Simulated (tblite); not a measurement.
```xyz
13
charge -1, multiplicity 1
O    -2.7916   -0.7660    0.5930
C    -1.8782   -0.4827   -0.1393
O    -1.5123   -0.7538   -1.2620
C    -0.7585    0.5993    0.5866
F    -0.7532    1.8093   -0.0606
F    -1.0610    0.8979    1.8860
C     0.6693    0.0485    0.5626
F     1.5496    0.8811    1.2035
F     0.7349   -1.1166    1.2495
C     1.2632   -0.2140   -0.8449
F     1.0423   -1.4508   -1.2679
F     2.6104   -0.0926   -0.7831
F     0.8718    0.6417   -1.7768
```

What structure does this define?

Formula C₄F₇O₂⁻. SMILES: `O=C([O-])C(F)(F)C(F)(F)C(F)(F)F`. It has no ring. Among its groups: C–F bond. The point group is C1. Coordination: 1 C trigonal planar; 3 C tetrahedral.

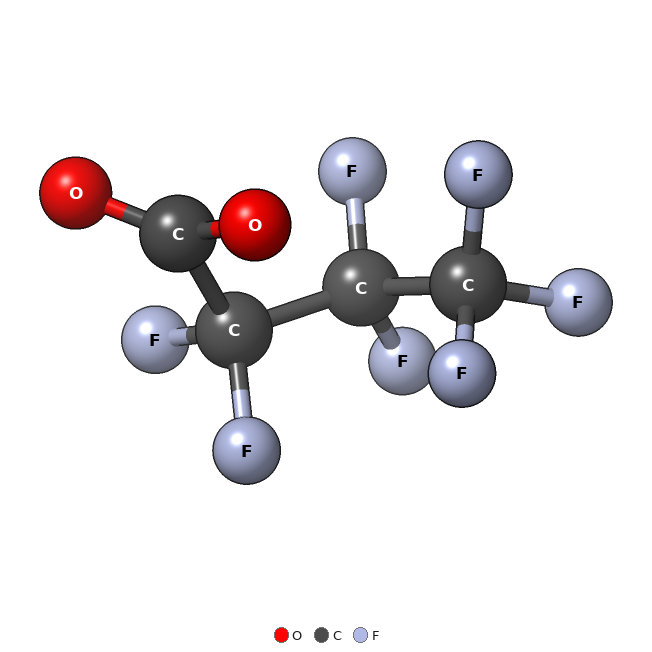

(Drawn from a calculation with tblite.)

Time and hardware: the GFN2-xTB harmonic vibrations run behind this (13 atoms in its input) took 0.35 s on 2 threads of Intel Xeon 6975P-C, with a peak memory of 0.18 GiB. The host was shared, so the time is rough.
